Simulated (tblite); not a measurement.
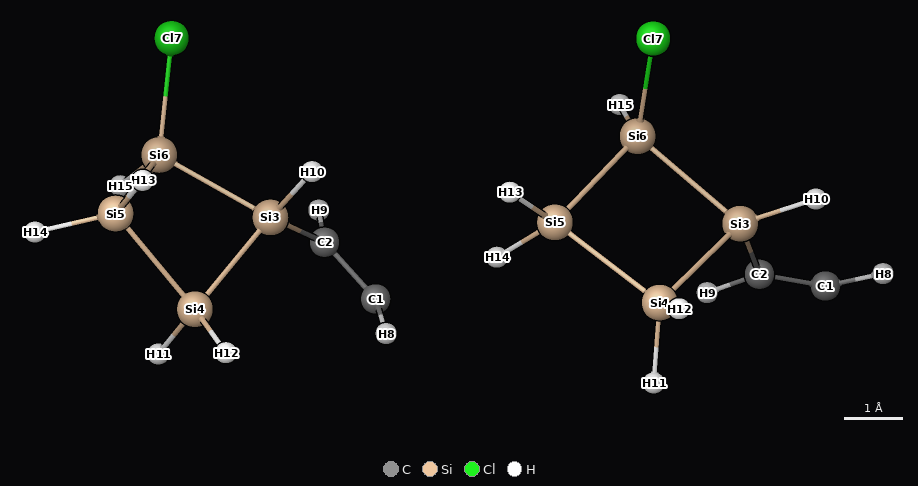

Two geometries of C$_{2}$H$_{8}$ClSi$_{4}$ (multiplicity 2), drawn at one scale. One is the start of a relaxation, the other its converged end. The picture is a ball-and-stick view, seen at a tilt.

Computed with GFN2-xTB geometry optimisation, gas phase (tblite). 

### Which of the two is the end point?

The right one is the relaxed one. Over 176 geometry steps the energy falls by 1.196 eV. The largest move after the best rigid fit is that of H9, 1.93 Å. Largest moves by element: H 1.93 Å, Cl 1.27 Å, C 0.71 Å, Si 0.63 Å. Among the contacts that change: Si4–Si6 3.033 → 3.355 Å, Si3–Si4 2.239 → 2.376 Å, Si5–Si6 2.239 → 2.367 Å, C2–Si3 1.819 → 1.947 Å. Among the angles between lasting bonds that change: Cl7–Si6–H15 117.9° → 101.9°, Si6–Si3–H10 106.4° → 122.1°, C2–C1–H8 121.7° → 135.3°. Among other motions, torsion angles change about C2–Si3 by about 70°.

Time and hardware: the GFN2-xTB geometry optimisation behind this (15 atoms in its input) took 1.8 s of wall time on one thread of Arm Neoverse V2, with a peak memory of 0.18 GiB. The host was shared with other jobs, which can slow a run.
